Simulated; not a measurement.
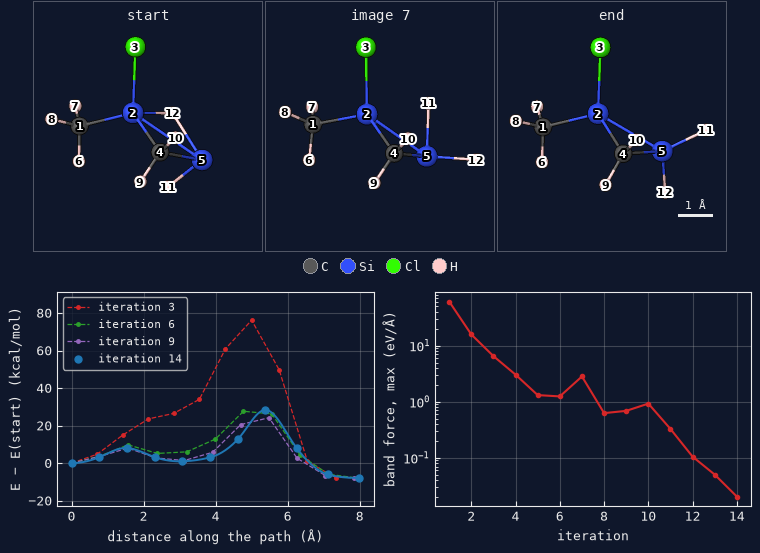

NEB run on C₂H₇ClSi₂. Images are numbered from 0 (start) to 10 (end). The plot follows the band through its iterations. A ball-and-stick model, seen at a tilt.

Level of theory: RKS PBE0-D4/6-31G*. Run with 9 movable images; climbing image; force threshold 0.03 eV/Å; iteration limit 60; starting path through a guess of the saddle point.

**Judge this run.**

The run is converged, with reservations. The band converged in 14 iterations. The largest component of the band force went from 61 to 0.02 eV/Å. The climbing image converged on the top of the path. Its vibrational analysis gives one imaginary mode (619i cm⁻¹), as a transition state must have. The first iteration put the highest image at 467.7 kcal/mol. The highest point, image 7, lies 28.4 kcal/mol above the start and 36.2 kcal/mol above the end; the end is at −7.9 kcal/mol relative to the start. The profile has 2 maxima (images 2, 7) with a dip at image 4 (+1.0 kcal/mol), so the process runs in steps.

Wall times: PBE0-D4/6-31G* vibrational analysis, 74 s; PBE0-D4/6-31G* path search (12 atoms), 3.1 min. They ran on 2 threads of AMD EPYC 9B45 (Zen 5). The times give a sense of scale, and aren't a controlled comparison. The hosts were shared, and the program was a development build.
